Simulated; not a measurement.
A series of calculations on CH3OSi

**1. Relaxation**

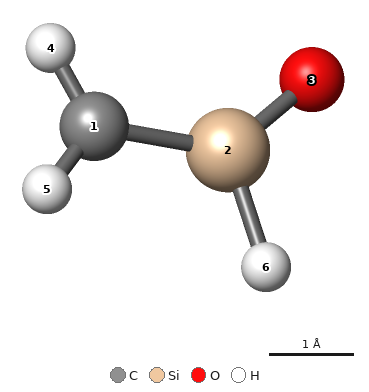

This is the input geometry for a relaxation of CH3OSi (charge −1). Style: ball-and-stick. Shown at a tilt.

The run was meant to prepare an end point of a later path (torsion) calculation, from a guessed geometry; whether the relaxed structure still is that end point isn't judged here.

The calculation used RKS PBE-D4/def2-SVP.

The input:
```yaml
crystal:
  periodic: [false, false, false]
  atoms:
    - { symbol: C, position_ang: [-0.48577, 0.4039, -0.71752] }
    - { symbol: Si, position_ang: [0.38936, -0.4303, 0.57008] }
    - { symbol: O, position_ang: [0.62372, -1.90263, 0.93911] }
    - { symbol: H, position_ang: [-1.04376, -0.11818, -1.48833] }
    - { symbol: H, position_ang: [-0.5382, 1.48362, -0.79771] }
    - { symbol: H, position_ang: [1.05464, 0.56358, 1.49437] }
total_charge: -1
basis:
  gaussian: { orbitals: def2-SVP }
hamiltonian:
  xc: pbe
  dispersion: d4
relax:
  f_tol: 0.015
  max_steps: 40
```

Command:
```bash
dft run input.yaml --threads 1 --pin off --max-ram 2048MiB --backend cpu --events-out ev --progress --plain --runs-dir out
```

> What does the optimiser find from here?

The energy falls by 9.01 kJ/mol in 6 geometry steps. Largest force component: 2.4 eV/Å at the start, 0.00035 eV/Å at the end. The largest moves after the best rigid fit, 0.066 Å, are those of H5 and H6. By element the largest moves are H 0.066 Å, O 0.047 Å, C 0.021 Å, Si 0.013 Å. Among the contacts that change: Si2–O3 1.536 → 1.585 Å, Si2–H6 1.512 → 1.544 Å, C1–H5 1.084 → 1.106 Å, C1–H4 1.085 → 1.104 Å. Bond angles that change, for instance: Si2–C1–H5 123.3° → 119.2°, Si2–C1–H4 123.0° → 125.1°.

The structure at the end:

```xyz
6

C    -0.4937    0.3842   -0.7155
Si    0.3835   -0.4315    0.5590
O     0.6299   -1.9483    0.9472
H    -1.0624   -0.1188   -1.5177
H    -0.4974    1.4900   -0.7470
H     1.0401    0.6244    1.4740
```

The end point in the same view:

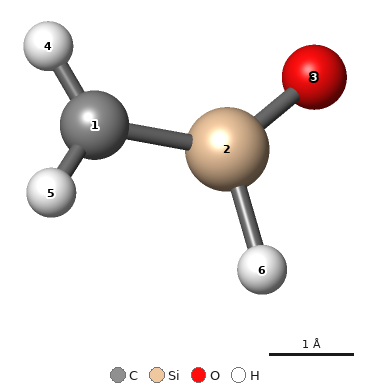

Limits of the set-up: the basis has no diffuse functions, which an anion needs.

**2. Relaxation**

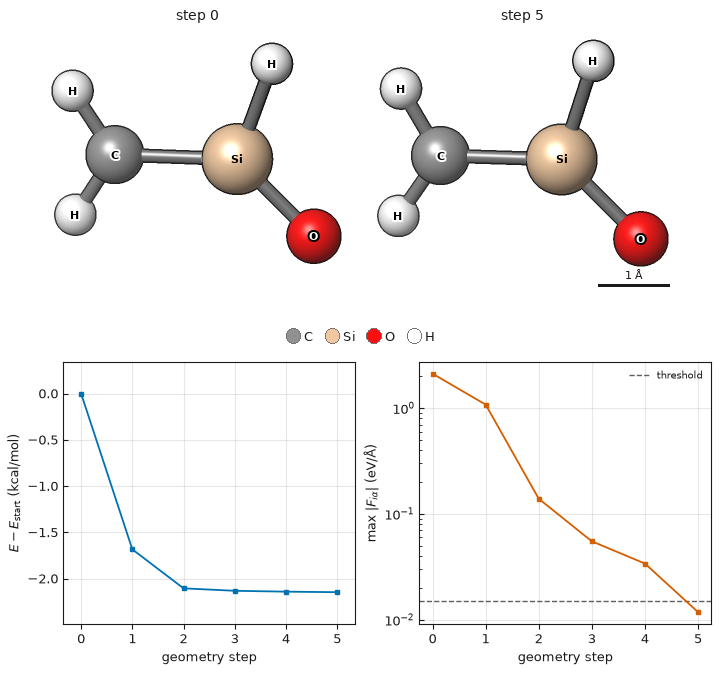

First and last geometry of a relaxation of CH$_{3}$OSi (charge −1), with the history of the run. A ball-and-stick model, seen at a tilt.

The run was meant to prepare an end point of a later path (torsion) calculation, from a guessed geometry; whether the relaxed structure still is that end point isn't judged here.

Level of theory: RKS PBE-D4/def2-SVP. (no spin polarisation; force threshold 0.015 eV/Å; at most 40 steps)

Read the history and describe the run.

Answer. It converged. The atom that moves furthest after the best rigid fit is an H atom (0.065 Å). By element the largest moves are H 0.065 Å, O 0.047 Å, C 0.020 Å, Si 0.013 Å. Some distances before and after: O–Si 1.536 → 1.585 Å, H–Si 1.512 → 1.544 Å, C–H 1.085 → 1.106 Å, C–Si 1.766 → 1.749 Å. Bond angles that change, for instance: Si–C–H 123.0° → 119.3°. After 5 geometry steps the energy has fallen by 2.15 kcal/mol. The largest force component goes from 2.1 to 0.012 eV/Å. Cost: 8 s on 1 thread of Arm Neoverse V2, with other jobs on the host, peak memory 0.12 GiB.

Limits of the set-up: the basis has no diffuse functions, which an anion needs.

**3. Path**

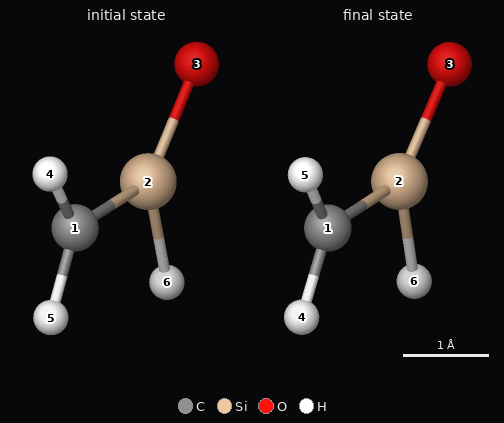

The two relaxed end points of a path for CH₃OSi (charge −1). A ball-and-stick model, seen from a free direction.

Method: RKS PBE-D4/def2-SVP.

Run with 5 movable images; climbing image; force threshold 0.03 eV/Å; iteration limit 60.

Start:
```xyz
6

C    -0.4937    0.3843   -0.7155
Si    0.3834   -0.4316    0.5590
O     0.6298   -1.9484    0.9471
H    -1.0623   -0.1187   -1.5177
H    -0.4974    1.4901   -0.7469
H     1.0401    0.6243    1.4741
```

End:
```xyz
6

C    -0.4929    0.3845   -0.7155
Si    0.3836   -0.4317    0.5591
O     0.6306   -1.9486    0.9466
H    -0.4993    1.4902   -0.7465
H    -1.0607   -0.1194   -1.5180
H     1.0386    0.6248    1.4743
```

> Predict the minimum-energy path and its barrier.

The barrier is about 92.7 kJ/mol in both directions, with image 3 at the top; the ends have the same energy. The motion is a rotation about the C1–Si2 bond by about 180°. No bond forms or breaks between the ends. Among the angles between lasting bonds that change up to the highest image: Si2–C1–H4 125.1° → 108.2°, Si2–C1–H5 119.2° → 108.3°. The band converged in 9 iterations. The largest component of the band force went from 25 to 0.019 eV/Å. The climbing image converged on the top of the path. Its vibrational analysis gives one imaginary mode (588i cm⁻¹), as a transition state must have.

Energies of the converged images:

| image | path (Å) | E (kJ/mol) |
| --- | --- | --- |
| 0 | 0.00 | 0.0 |
| 1 | 0.59 | 19.0 |
| 2 | 1.19 | 63.2 |
| 3 | 1.78 | 92.7 |
| 4 | 2.37 | 63.3 |
| 5 | 2.97 | 19.0 |
| 6 | 3.56 | 0.0 |

The geometry at the top of the path:

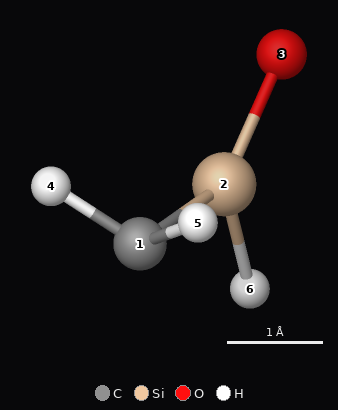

Limits of the set-up: the basis has no diffuse functions, which an anion needs.
